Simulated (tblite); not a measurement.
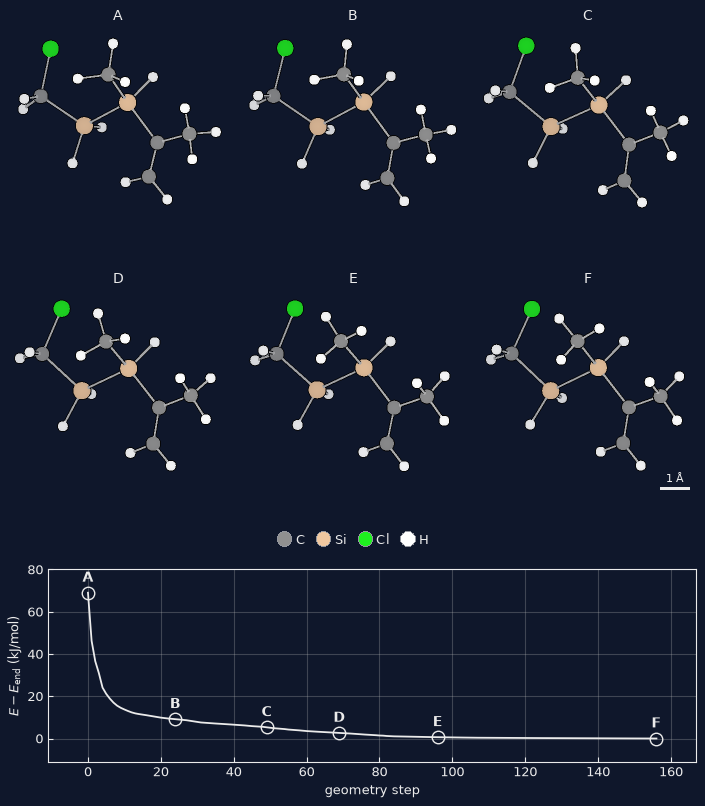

Frames of a relaxation of C5H13ClSi2, marked on the history of the run. A ball-and-stick model, seen at a tilt.

Level of theory: tblite, GFN2-xTB geometry optimisation, gas phase. 

**What happens along the run?**

The largest move after the best rigid fit is that of an H atom, 0.96 Å. By element the largest moves are H 0.96 Å, Cl 0.42 Å, C 0.26 Å, Si 0.17 Å. Some distances before and after: Si–Si 2.219 → 2.323 Å, C–Si 1.851 → 1.911 Å, C–Si 1.870 → 1.919 Å, C–H 1.128 → 1.086 Å. Bond angles that change, for instance: Si–Si–H 106.9° → 114.9°, Si–C–H 105.7° → 113.2°, Si–Si–H 111.1° → 118.2°. Groups turn about C–Si by about 50°, C–C by about 35°. The energy falls by 69.0 kJ/mol in 156 geometry steps. From step 0 to 24: an H atom moves most (0.30 Å), energy −59.8 kJ/mol. From step 24 to 49: an H atom moves most (0.35 Å), energy −3.84 kJ/mol. From step 49 to 69: an H atom moves most (0.30 Å), energy −2.66 kJ/mol. From step 69 to 96: H atoms move most (0.29 Å), energy −2.05 kJ/mol. From step 96 to 156: an H atom moves most (0.24 Å), energy −0.63 kJ/mol.

```json
{"step": "0", "E − E(0), kJ/mol": "0.00"}
{"step": "1", "E − E(0), kJ/mol": "-22.77"}
{"step": "2", "E − E(0), kJ/mol": "-32.40"}
{"step": "3", "E − E(0), kJ/mol": "-38.10"}
{"step": "4", "E − E(0), kJ/mol": "-44.90"}
{"step": "5", "E − E(0), kJ/mol": "-47.84"}
{"step": "6", "E − E(0), kJ/mol": "-50.10"}
{"step": "7", "E − E(0), kJ/mol": "-51.99"}
{"step": "8", "E − E(0), kJ/mol": "-53.45"}
{"step": "9", "E − E(0), kJ/mol": "-54.46"}
{"step": "10", "E − E(0), kJ/mol": "-55.25"}
{"step": "18", "E − E(0), kJ/mol": "-58.54"}
{"step": "25", "E − E(0), kJ/mol": "-59.97"}
{"step": "33", "E − E(0), kJ/mol": "-61.66"}
{"step": "41", "E − E(0), kJ/mol": "-62.55"}
{"step": "48", "E − E(0), kJ/mol": "-63.47"}
{"step": "56", "E − E(0), kJ/mol": "-64.87"}
{"step": "64", "E − E(0), kJ/mol": "-65.87"}
{"step": "71", "E − E(0), kJ/mol": "-66.52"}
{"step": "79", "E − E(0), kJ/mol": "-67.43"}
{"step": "87", "E − E(0), kJ/mol": "-68.09"}
{"step": "95", "E − E(0), kJ/mol": "-68.35"}
{"step": "102", "E − E(0), kJ/mol": "-68.52"}
{"step": "110", "E − E(0), kJ/mol": "-68.67"}
{"step": "118", "E − E(0), kJ/mol": "-68.76"}
{"step": "125", "E − E(0), kJ/mol": "-68.79"}
{"step": "133", "E − E(0), kJ/mol": "-68.83"}
{"step": "141", "E − E(0), kJ/mol": "-68.90"}
{"step": "148", "E − E(0), kJ/mol": "-68.95"}
{"step": "156", "E − E(0), kJ/mol": "-68.99"}
```

Cost: the GFN2-xTB geometry optimisation behind this (21 atoms in its input) took 4.5 s (wall time) on one thread of AMD EPYC, with a peak memory of 0.18 GiB. The host was shared with other jobs.
